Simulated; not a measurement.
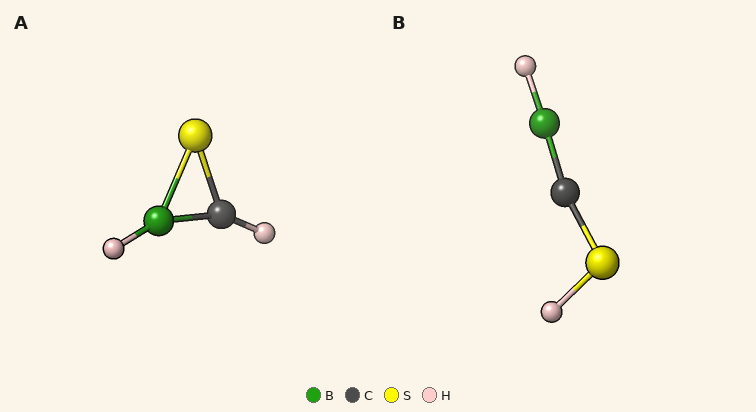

2 stationary structures of one formula. State: charge +1, singlet. Geometries: PBE0-D4/def2-TZVP. Electronic energies: PBE0-D4/def2-TZVP, without zero-point energy. No frequency run is at hand to confirm each as a minimum.

Question: Rank them by energy, lowest first.

Answer: A is lowest (Cs); B lies 1.996 eV above it.

Of two timed runs behind this (PBE0-D4/def2-TZVP; inputs of 5 atoms), the shorter took 17 s of wall time and the longer 62 s, on 2 threads of Arm Neoverse N1. The hosts were shared, and the program was a development build.
